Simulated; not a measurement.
## Molecular dynamics of CH5GaO (part 1 of 3)

- system: CH5GaO
- method: RKS PBE/def2-SVP

It belongs to a series of runs on one base structure; here: dynamics from the highest image of the converged band. Figures and captions count atoms from 1; the log counts them from 0 in places.

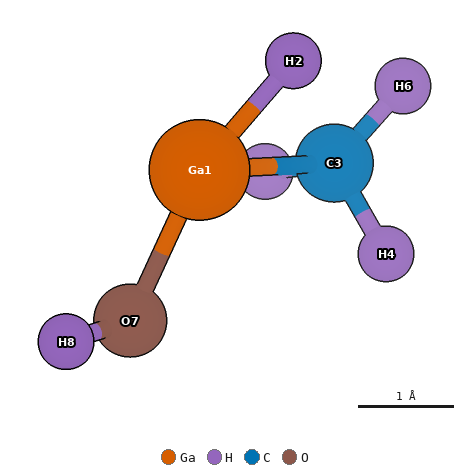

The structure as given in the input (ball-and-stick view, seen at a tilt; atoms are numbered from 1 in the order of the input). Sticks mark near contacts. Bond lengths as drawn: C–Ga 2.25 Å, C–H 1.11 Å, Ga–H 1.54 Å, Ga–O 1.80 Å and H–O 0.98 Å.

## Input
```yaml
crystal:
  periodic: [false, false, false]
  atoms:
    - { symbol: Ga, position_ang: [-0.203942, -0.150921, 0.755577] }
    - { symbol: H, position_ang: [0.929344, 0.143752, 1.752691] }
    - { symbol: C, position_ang: [1.96533, 0.047504, 0.18086] }
    - { symbol: H, position_ang: [2.120971, -0.93844, -0.307979] }
    - { symbol: H, position_ang: [1.886476, 0.861292, -0.572] }
    - { symbol: H, position_ang: [2.803884, 0.258352, 0.873203] }
    - { symbol: O, position_ang: [-0.786987, -0.473559, -0.918157] }
    - { symbol: H, position_ang: [-1.755276, -0.59478, -0.883494] }
basis:
  gaussian: { orbitals: def2-SVP }
hamiltonian:
  xc: pbe
md:
  timestep: 0.5
  n_steps: 200
  ensemble: nve
  temperature: 300.0
  initial_velocities: maxwell_boltzmann
  seed: 4299
```

Machine: 2 threads of Arm Neoverse V1, 24 GiB of memory available, shared host.

Launch command:
```bash
dft run input.yaml --threads 2 --pin off --max-ram 3072MiB --backend cpu --events-out ev --progress --plain --runs-dir out
```

## Output
```
Engine: dft, aarch64-unknown-linux-gnu
Functional definition: PBE
  parameter kappa = 0.804
  parameter beta = 0.06672455060314922
  exchange = pbe_x(kappa = kappa, mu = beta*pi^2/3)
  correlation = pbe_c(beta = beta)
946 factors; their error is unknown
mean field evaluation 1: about -55502.9800 eV, gradient 8.8e1 eV
mean field evaluation 2: about -55403.8293 eV, gradient 2.0e2 eV
mean field evaluation 4: about -55515.2819 eV, gradient 4.1e1 eV
mean field evaluation 8: about -55520.5320 eV, gradient 2.3e-1 eV
mean field evaluation 16: about -55520.4933 eV, gradient 9.5e-4 eV
mean field -55520.49330811 eV, -2040.3404959308 hartree, gradient 3.5e-5 eV, S^2 0.000000; 0 other end points of the search recorded, 0 dependent functions left out
the calculation of the forces begins
reference -55520.49334255 eV, -2040.3404971968 hartree; 25, 25 occupied and 60, 60 virtual orbitals, 946 factors
md step     0: t =     0.00 fs  T =   300.0 K  F+E_penalty+E_count = -55520.49330811 eV  E_kin = 0.232668 eV  conserved = -55520.26064011 eV  (28 SCF iters)
these checks for a lower state are left out or cut short: starts, cluster_reference, orbital_swaps, neighbouring_geometries, increment
946 factors; their error is unknown
mean field -55520.48721974 eV, -2040.3402721877 hartree, gradient 1.7e-5 eV, S^2 0.000000; 0 other end points of the search recorded, 0 dependent functions left out
the calculation of the forces begins
reference -55520.48725425 eV, -2040.3402734558 hartree; 25, 25 occupied and 60, 60 virtual orbitals, 946 factors
md step     1: t =     0.50 fs  T =   292.3 K  F+E_penalty+E_count = -55520.48721974 eV  E_kin = 0.226674 eV  conserved = -55520.26054536 eV  (31 SCF iters)
[... from here on the SCF iterations and repeated set-up lines of each step are left out, up to the last step ...]
md step     2: t =     1.00 fs  T =   270.9 K  F+E_penalty+E_count = -55520.47037725 eV  E_kin = 0.210076 eV  conserved = -55520.26030174 eV  (31 SCF iters)
md step     3: t =     1.50 fs  T =   240.6 K  F+E_penalty+E_count = -55520.44657417 eV  E_kin = 0.186602 eV  conserved = -55520.25997180 eV  (31 SCF iters)
md step     4: t =     2.00 fs  T =   208.0 K  F+E_penalty+E_count = -55520.42094814 eV  E_kin = 0.161297 eV  conserved = -55520.25965142 eV  (31 SCF iters)
md step     5: t =     2.50 fs  T =   179.3 K  F+E_penalty+E_count = -55520.39850774 eV  E_kin = 0.139077 eV  conserved = -55520.25943073 eV  (31 SCF iters)
md step     6: t =     3.00 fs  T =   159.0 K  F+E_penalty+E_count = -55520.38270586 eV  E_kin = 0.123342 eV  conserved = -55520.25936370 eV  (30 SCF iters)
md step     7: t =     3.50 fs  T =   148.5 K  F+E_penalty+E_count = -55520.37462724 eV  E_kin = 0.115189 eV  conserved = -55520.25943794 eV  (30 SCF iters)
md step     8: t =     4.00 fs  T =   146.4 K  F+E_penalty+E_count = -55520.37315732 eV  E_kin = 0.113569 eV  conserved = -55520.25958878 eV  (30 SCF iters)
md step     9: t =     4.50 fs  T =   149.9 K  F+E_penalty+E_count = -55520.37595850 eV  E_kin = 0.116223 eV  conserved = -55520.25973503 eV  (30 SCF iters)
md step    10: t =     5.00 fs  T =   155.9 K  F+E_penalty+E_count = -55520.38071237 eV  E_kin = 0.120895 eV  conserved = -55520.25981737 eV  (30 SCF iters)
md step    11: t =     5.50 fs  T =   162.8 K  F+E_penalty+E_count = -55520.38604755 eV  E_kin = 0.126230 eV  conserved = -55520.25981789 eV  (30 SCF iters)
md step    12: t =     6.00 fs  T =   170.3 K  F+E_penalty+E_count = -55520.39185083 eV  E_kin = 0.132095 eV  conserved = -55520.25975583 eV  (30 SCF iters)
md step    13: t =     6.50 fs  T =   179.7 K  F+E_penalty+E_count = -55520.39900554 eV  E_kin = 0.139336 eV  conserved = -55520.25966951 eV  (30 SCF iters)
md step    14: t =     7.00 fs  T =   192.4 K  F+E_penalty+E_count = -55520.40881276 eV  E_kin = 0.149215 eV  conserved = -55520.25959805 eV  (30 SCF iters)
md step    15: t =     7.50 fs  T =   209.9 K  F+E_penalty+E_count = -55520.42238181 eV  E_kin = 0.162813 eV  conserved = -55520.25956917 eV  (30 SCF iters)
md step    16: t =     8.00 fs  T =   232.9 K  F+E_penalty+E_count = -55520.44019450 eV  E_kin = 0.180604 eV  conserved = -55520.25959015 eV  (31 SCF iters)
md step    17: t =     8.50 fs  T =   260.9 K  F+E_penalty+E_count = -55520.46196017 eV  E_kin = 0.202306 eV  conserved = -55520.25965388 eV  (31 SCF iters)
md step    18: t =     9.00 fs  T =   292.7 K  F+E_penalty+E_count = -55520.48675086 eV  E_kin = 0.227018 eV  conserved = -55520.25973291 eV  (29 SCF iters)
md step    19: t =     9.50 fs  T =   327.0 K  F+E_penalty+E_count = -55520.51340379 eV  E_kin = 0.253613 eV  conserved = -55520.25979043 eV  (31 SCF iters)
md step    20: t =    10.00 fs  T =   362.7 K  F+E_penalty+E_count = -55520.54109436 eV  E_kin = 0.281310 eV  conserved = -55520.25978432 eV  (31 SCF iters)
md step    21: t =    10.50 fs  T =   400.1 K  F+E_penalty+E_count = -55520.56999578 eV  E_kin = 0.310322 eV  conserved = -55520.25967383 eV  (31 SCF iters)
md step    22: t =    11.00 fs  T =   441.6 K  F+E_penalty+E_count = -55520.60191615 eV  E_kin = 0.342489 eV  conserved = -55520.25942717 eV  (30 SCF iters)
md step    23: t =    11.50 fs  T =   492.2 K  F+E_penalty+E_count = -55520.64078733 eV  E_kin = 0.381754 eV  conserved = -55520.25903351 eV  (30 SCF iters)
md step    24: t =    12.00 fs  T =   560.0 K  F+E_penalty+E_count = -55520.69284217 eV  E_kin = 0.434330 eV  conserved = -55520.25851214 eV  (30 SCF iters)
md step    25: t =    12.50 fs  T =   655.5 K  F+E_penalty+E_count = -55520.76632207 eV  E_kin = 0.508398 eV  conserved = -55520.25792382 eV  (30 SCF iters)
md step    26: t =    13.00 fs  T =   790.7 K  F+E_penalty+E_count = -55520.87058405 eV  E_kin = 0.613212 eV  conserved = -55520.25737182 eV  (30 SCF iters)
md step    27: t =    13.50 fs  T =   976.8 K  F+E_penalty+E_count = -55521.01457881 eV  E_kin = 0.757571 eV  conserved = -55520.25700809 eV  (30 SCF iters)
md step    28: t =    14.00 fs  T =  1221.8 K  F+E_penalty+E_count = -55521.20464714 eV  E_kin = 0.947583 eV  conserved = -55520.25706433 eV  (29 SCF iters)
md step    29: t =    14.50 fs  T =  1525.7 K  F+E_penalty+E_count = -55521.44123047 eV  E_kin = 1.183287 eV  conserved = -55520.25794367 eV  (29 SCF iters)
md step    30: t =    15.00 fs  T =  1873.3 K  F+E_penalty+E_count = -55521.71326352 eV  E_kin = 1.452880 eV  conserved = -55520.26038306 eV  (29 SCF iters)
md step    31: t =    15.50 fs  T =  2221.3 K  F+E_penalty+E_count = -55521.98829128 eV  E_kin = 1.722788 eV  conserved = -55520.26550324 eV  (30 SCF iters)
md step    32: t =    16.00 fs  T =  2481.2 K  F+E_penalty+E_count = -55522.19849982 eV  E_kin = 1.924316 eV  conserved = -55520.27418394 eV  (30 SCF iters)
md step    33: t =    16.50 fs  T =  2513.5 K  F+E_penalty+E_count = -55522.23388532 eV  E_kin = 1.949356 eV  conserved = -55520.28452949 eV  (29 SCF iters)
md step    34: t =    17.00 fs  T =  2185.3 K  F+E_penalty+E_count = -55521.98173190 eV  E_kin = 1.694799 eV  conserved = -55520.28693306 eV  (27 SCF iters)
md step    35: t =    17.50 fs  T =  1554.5 K  F+E_penalty+E_count = -55521.47244477 eV  E_kin = 1.205573 eV  conserved = -55520.26687153 eV  (27 SCF iters)
md step    36: t =    18.00 fs  T =  1047.8 K  F+E_penalty+E_count = -55521.04925178 eV  E_kin = 0.812598 eV  conserved = -55520.23665410 eV  (27 SCF iters)
md step    37: t =    18.50 fs  T =  1161.7 K  F+E_penalty+E_count = -55521.14205005 eV  E_kin = 0.900993 eV  conserved = -55520.24105698 eV  (27 SCF iters)
md step    38: t =    19.00 fs  T =  1830.9 K  F+E_penalty+E_count = -55521.69189763 eV  E_kin = 1.419974 eV  conserved = -55520.27192357 eV  (28 SCF iters)
md step    39: t =    19.50 fs  T =  2529.5 K  F+E_penalty+E_count = -55522.24844513 eV  E_kin = 1.961817 eV  conserved = -55520.28662824 eV  (28 SCF iters)
md step    40: t =    20.00 fs  T =  2906.7 K  F+E_penalty+E_count = -55522.53647616 eV  E_kin = 2.254282 eV  conserved = -55520.28219452 eV  (28 SCF iters)
md step    41: t =    20.50 fs  T =  2950.3 K  F+E_penalty+E_count = -55522.56107276 eV  E_kin = 2.288144 eV  conserved = -55520.27292872 eV  (29 SCF iters)
md step    42: t =    21.00 fs  T =  2787.2 K  F+E_penalty+E_count = -55522.42746363 eV  E_kin = 2.161619 eV  conserved = -55520.26584480 eV  (29 SCF iters)
md step    43: t =    21.50 fs  T =  2535.5 K  F+E_penalty+E_count = -55522.22814991 eV  E_kin = 1.966430 eV  conserved = -55520.26171942 eV  (30 SCF iters)
md step    44: t =    22.00 fs  T =  2270.0 K  F+E_penalty+E_count = -55522.02011895 eV  E_kin = 1.760503 eV  conserved = -55520.25961626 eV  (30 SCF iters)
md step    45: t =    22.50 fs  T =  2030.3 K  F+E_penalty+E_count = -55521.83329195 eV  E_kin = 1.574636 eV  conserved = -55520.25865564 eV  (30 SCF iters)
md step    46: t =    23.00 fs  T =  1835.2 K  F+E_penalty+E_count = -55521.68156820 eV  E_kin = 1.423275 eV  conserved = -55520.25829311 eV  (30 SCF iters)
md step    47: t =    23.50 fs  T =  1691.7 K  F+E_penalty+E_count = -55521.57023695 eV  E_kin = 1.312012 eV  conserved = -55520.25822524 eV  (30 SCF iters)
md step    48: t =    24.00 fs  T =  1601.4 K  F+E_penalty+E_count = -55521.50027164 eV  E_kin = 1.241991 eV  conserved = -55520.25828041 eV  (30 SCF iters)
md step    49: t =    24.50 fs  T =  1563.3 K  F+E_penalty+E_count = -55521.47082176 eV  E_kin = 1.212465 eV  conserved = -55520.25835632 eV  (30 SCF iters)
md step    50: t =    25.00 fs  T =  1576.1 K  F+E_penalty+E_count = -55521.48073049 eV  E_kin = 1.222337 eV  conserved = -55520.25839387 eV  (30 SCF iters)
md step    51: t =    25.50 fs  T =  1638.9 K  F+E_penalty+E_count = -55521.52942602 eV  E_kin = 1.271054 eV  conserved = -55520.25837200 eV  (30 SCF iters)
md step    52: t =    26.00 fs  T =  1752.2 K  F+E_penalty+E_count = -55521.61725486 eV  E_kin = 1.358945 eV  conserved = -55520.25831011 eV  (30 SCF iters)
md step    53: t =    26.50 fs  T =  1917.2 K  F+E_penalty+E_count = -55521.74521389 eV  E_kin = 1.486938 eV  conserved = -55520.25827591 eV  (30 SCF iters)
md step    54: t =    27.00 fs  T =  2134.7 K  F+E_penalty+E_count = -55521.91396213 eV  E_kin = 1.655556 eV  conserved = -55520.25840573 eV  (30 SCF iters)
md step    55: t =    27.50 fs  T =  2402.0 K  F+E_penalty+E_count = -55522.12182197 eV  E_kin = 1.862866 eV  conserved = -55520.25895572 eV  (30 SCF iters)
md step    56: t =    28.00 fs  T =  2708.6 K  F+E_penalty+E_count = -55522.36109267 eV  E_kin = 2.100697 eV  conserved = -55520.26039536 eV  (30 SCF iters)
md step    57: t =    28.50 fs  T =  3027.4 K  F+E_penalty+E_count = -55522.61147880 eV  E_kin = 2.347948 eV  conserved = -55520.26353121 eV  (28 SCF iters)
md step    58: t =    29.00 fs  T =  3300.8 K  F+E_penalty+E_count = -55522.82944619 eV  E_kin = 2.560001 eV  conserved = -55520.26944503 eV  (27 SCF iters)
md step    59: t =    29.50 fs  T =  3426.5 K  F+E_penalty+E_count = -55522.93595581 eV  E_kin = 2.657469 eV  conserved = -55520.27848686 eV  (28 SCF iters)
md step    60: t =    30.00 fs  T =  3266.9 K  F+E_penalty+E_count = -55522.82037710 eV  E_kin = 2.533669 eV  conserved = -55520.28670769 eV  (29 SCF iters)
md step    61: t =    30.50 fs  T =  2747.5 K  F+E_penalty+E_count = -55522.41210872 eV  E_kin = 2.130821 eV  conserved = -55520.28128783 eV  (27 SCF iters)
md step    62: t =    31.00 fs  T =  2073.0 K  F+E_penalty+E_count = -55521.86051830 eV  E_kin = 1.607702 eV  conserved = -55520.25281592 eV  (27 SCF iters)
md step    63: t =    31.50 fs  T =  1774.8 K  F+E_penalty+E_count = -55521.60843470 eV  E_kin = 1.376456 eV  conserved = -55520.23197913 eV  (27 SCF iters)
md step    64: t =    32.00 fs  T =  2176.8 K  F+E_penalty+E_count = -55521.94194562 eV  E_kin = 1.688216 eV  conserved = -55520.25372967 eV  (27 SCF iters)
md step    65: t =    32.50 fs  T =  2935.8 K  F+E_penalty+E_count = -55522.56005913 eV  E_kin = 2.276865 eV  conserved = -55520.28319429 eV  (27 SCF iters)
md step    66: t =    33.00 fs  T =  3504.8 K  F+E_penalty+E_count = -55523.00705553 eV  E_kin = 2.718168 eV  conserved = -55520.28888765 eV  (27 SCF iters)
md step    67: t =    33.50 fs  T =  3676.0 K  F+E_penalty+E_count = -55523.13117742 eV  E_kin = 2.850944 eV  conserved = -55520.28023325 eV  (27 SCF iters)
md step    68: t =    34.00 fs  T =  3533.1 K  F+E_penalty+E_count = -55523.01062036 eV  E_kin = 2.740120 eV  conserved = -55520.27050025 eV  (28 SCF iters)
md step    69: t =    34.50 fs  T =  3227.7 K  F+E_penalty+E_count = -55522.76726513 eV  E_kin = 2.503312 eV  conserved = -55520.26395282 eV  (28 SCF iters)
md step    70: t =    35.00 fs  T =  2875.4 K  F+E_penalty+E_count = -55522.49040215 eV  E_kin = 2.230023 eV  conserved = -55520.26037944 eV  (29 SCF iters)
md step    71: t =    35.50 fs  T =  2542.6 K  F+E_penalty+E_count = -55522.23069241 eV  E_kin = 1.971959 eV  conserved = -55520.25873326 eV  (30 SCF iters)
md step    72: t =    36.00 fs  T =  2261.3 K  F+E_penalty+E_count = -55522.01190979 eV  E_kin = 1.753740 eV  conserved = -55520.25817025 eV  (30 SCF iters)
md step    73: t =    36.50 fs  T =  2042.5 K  F+E_penalty+E_count = -55521.84219145 eV  E_kin = 1.584066 eV  conserved = -55520.25812589 eV  (30 SCF iters)
md step    74: t =    37.00 fs  T =  1887.4 K  F+E_penalty+E_count = -55521.72205884 eV  E_kin = 1.463825 eV  conserved = -55520.25823418 eV  (31 SCF iters)
md step    75: t =    37.50 fs  T =  1794.2 K  F+E_penalty+E_count = -55521.64977532 eV  E_kin = 1.391491 eV  conserved = -55520.25828414 eV  (31 SCF iters)
md step    76: t =    38.00 fs  T =  1761.7 K  F+E_penalty+E_count = -55521.62449973 eV  E_kin = 1.366303 eV  conserved = -55520.25819705 eV  (31 SCF iters)
md step    77: t =    38.50 fs  T =  1791.6 K  F+E_penalty+E_count = -55521.64749755 eV  E_kin = 1.389501 eV  conserved = -55520.25799659 eV  (29 SCF iters)
md step    78: t =    39.00 fs  T =  1887.7 K  F+E_penalty+E_count = -55521.72180814 eV  E_kin = 1.464035 eV  conserved = -55520.25777280 eV  (31 SCF iters)
md step    79: t =    39.50 fs  T =  2054.3 K  F+E_penalty+E_count = -55521.85088394 eV  E_kin = 1.593225 eV  conserved = -55520.25765854 eV  (30 SCF iters)
md step    80: t =    40.00 fs  T =  2293.5 K  F+E_penalty+E_count = -55522.03656241 eV  E_kin = 1.778727 eV  conserved = -55520.25783515 eV  (29 SCF iters)
md step    81: t =    40.50 fs  T =  2601.7 K  F+E_penalty+E_count = -55522.27633192 eV  E_kin = 2.017758 eV  conserved = -55520.25857437 eV  (30 SCF iters)
md step    82: t =    41.00 fs  T =  2964.4 K  F+E_penalty+E_count = -55522.55935975 eV  E_kin = 2.299046 eV  conserved = -55520.26031409 eV  (30 SCF iters)
md step    83: t =    41.50 fs  T =  3348.0 K  F+E_penalty+E_count = -55522.86032996 eV  E_kin = 2.596587 eV  conserved = -55520.26374283 eV  (29 SCF iters)
md step    84: t =    42.00 fs  T =  3688.5 K  F+E_penalty+E_count = -55523.13035681 eV  E_kin = 2.860647 eV  conserved = -55520.26970952 eV  (28 SCF iters)
md step    85: t =    42.50 fs  T =  3880.1 K  F+E_penalty+E_count = -55523.28755505 eV  E_kin = 3.009233 eV  conserved = -55520.27832211 eV  (28 SCF iters)
md step    86: t =    43.00 fs  T =  3786.5 K  F+E_penalty+E_count = -55523.22267957 eV  E_kin = 2.936638 eV  conserved = -55520.28604115 eV  (27 SCF iters)
md step    87: t =    43.50 fs  T =  3325.7 K  F+E_penalty+E_count = -55522.86147222 eV  E_kin = 2.579283 eV  conserved = -55520.28218947 eV  (27 SCF iters)
md step    88: t =    44.00 fs  T =  2652.2 K  F+E_penalty+E_count = -55522.31528219 eV  E_kin = 2.056965 eV  conserved = -55520.25831735 eV  (27 SCF iters)
md step    89: t =    44.50 fs  T =  2217.7 K  F+E_penalty+E_count = -55521.95694533 eV  E_kin = 1.719938 eV  conserved = -55520.23700725 eV  (27 SCF iters)
md step    90: t =    45.00 fs  T =  2365.5 K  F+E_penalty+E_count = -55522.08438632 eV  E_kin = 1.834581 eV  conserved = -55520.24980500 eV  (27 SCF iters)
```

Run time: the PBE/def2-SVP dynamics run behind this (8 atoms in its input) needed 3.8 min on 2 threads of Arm Neoverse V1. The machine was shared, and the program was a development build.
